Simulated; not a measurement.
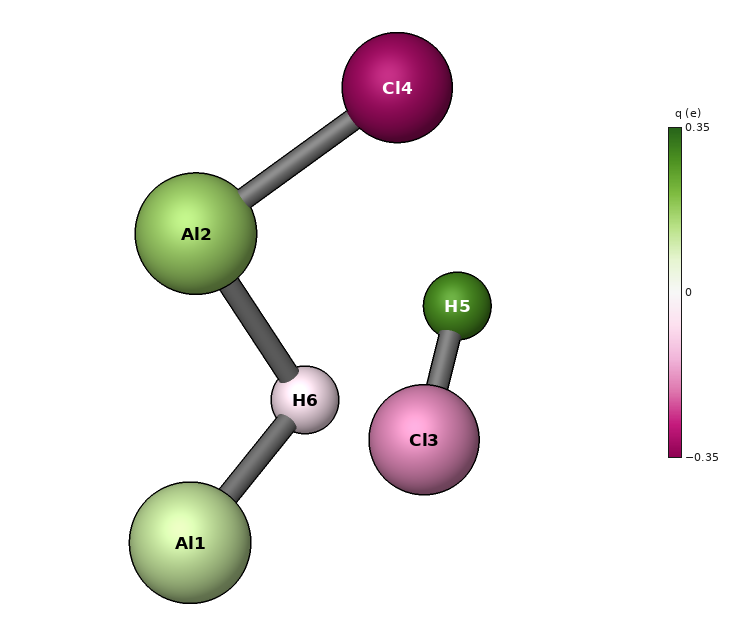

Atoms are coloured by their Mulliken charges. The geometry was computed by an optimisation with PBE0-D4/def2-TZVP. No frequency run is at hand to confirm it as a minimum. Level of theory: RKS PBE0-D4/def2-TZVP.

List the Mulliken charges.

```
atom  value (e)
 Al1       0.12
 Al2       0.17
 Cl3      −0.19
 Cl4      −0.32
  H5       0.29
  H6      −0.06
```

Mulliken values depend strongly on the basis set and can even reverse the polarity of a bond.

Timing: the PBE0-D4/def2-TZVP run behind this (6 atoms in its input) took 70 s on 2 threads of Intel Xeon Platinum 8259CL. The host was shared, so the time is rough. The program was a development build.
